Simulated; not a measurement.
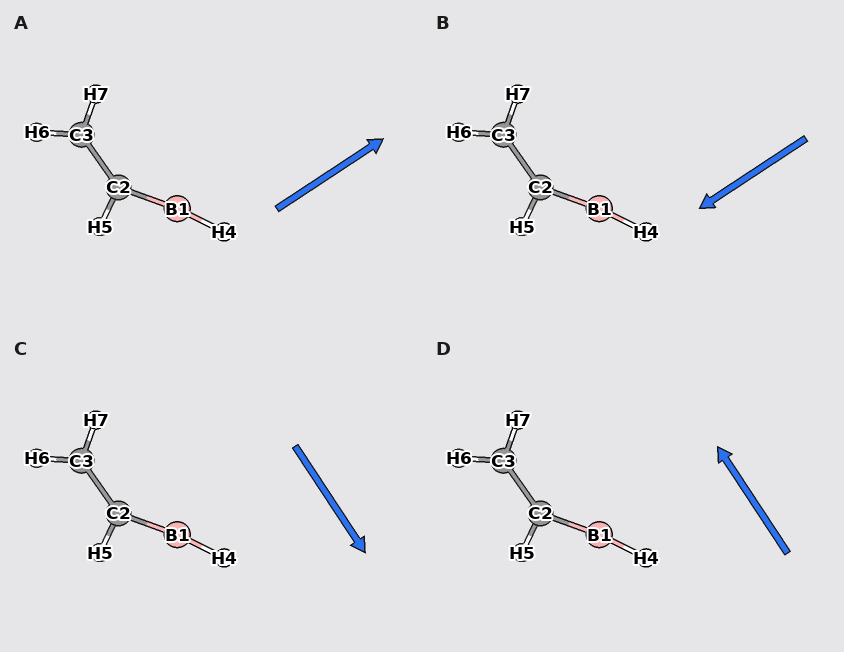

The same molecule four times, each with an arrow. State: neutral, doublet. Computed geometry: PBE-D4/def2-SVP optimisation. No frequency run is at hand to confirm it as a minimum. Level of theory: UKS PBE-D4/def2-SVP.

**Which arrow points along the dipole moment, from the negative to the positive end?**

C. The dipole moment is 0.66 D; it points from the side of H6, H7 to the side of H4 (the outermost atoms at the two ends).

Cost: the run behind this (7 atoms in its input) took 11 s on 2 threads of Arm Neoverse V2. The host was shared, and the program was a development build.
